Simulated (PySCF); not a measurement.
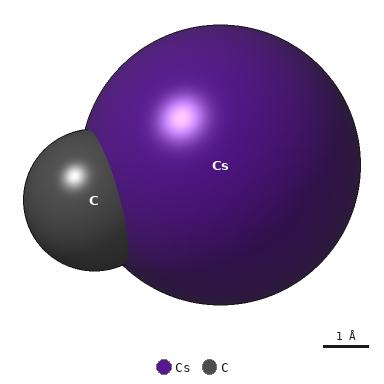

A diatomic species, drawn at its PBE/def2-SVPD (UKS) bond length. Charge −1, triplet. Singly occupied orbitals: π↑↑. Program: PySCF 2.14.0; Cs def2-SVPD with ECP46, C def2-SVPD; scalar-relativistic core potentials.

Give the equilibrium distance, the harmonic wavenumber and the dissociation energy to ground-configuration atoms with CCSD/def2-SVPD (ROHF); PBE/def2-SVPD (UKS); revPBE/def2-SVPD (UKS).

The species is CCs⁻.

| level | r_e (Å) | ω_e (cm⁻¹) | D_e (eV) |
| --- | --- | --- | --- |
| CCSD/def2-SVPD (ROHF) | 2.997 | 261 | 1.76 |
| PBE/def2-SVPD (UKS) | 2.971 | 242 | 2.13 |
| revPBE/def2-SVPD (UKS) | 3.002 | 232 | 2.08 |

The run warned: large T1 diagnostic. The determinant isn't a pure spin state (⟨S²⟩ up to 2.91).
